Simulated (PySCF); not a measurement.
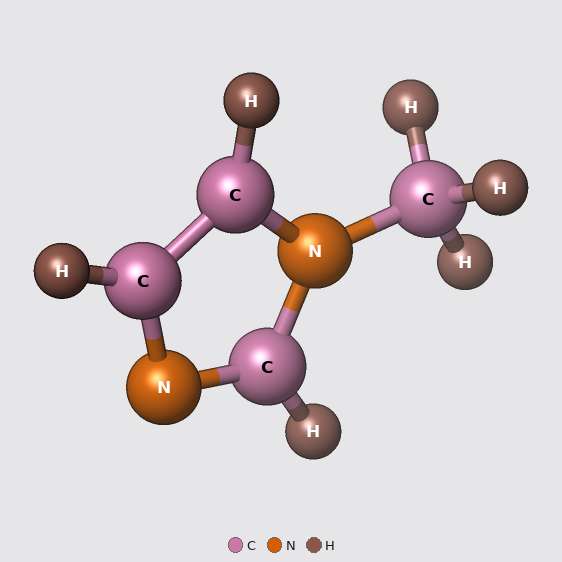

The geometry was computed by an optimisation with PBE0-D3(BJ)/def2-SVP. No frequency run is at hand to confirm it as a minimum. Level of theory: WP04/pcSseg-2, gas phase (PySCF 2.14.0).

Q: Estimate the LUMO energy (Kohn–Sham orbital).

A: −1.60 eV.

Q: What is the dipole moment?

A: 4.09 D.

Q: Estimate the HOMO energy (Kohn–Sham orbital).

A: −7.64 eV.

Time and hardware: the WP04/pcSseg-2 NMR shielding run behind this (12 atoms in its input) took 38 s of wall time on one thread of Arm Neoverse V1, with a peak memory of 1.2 GiB. The host was shared with other jobs.
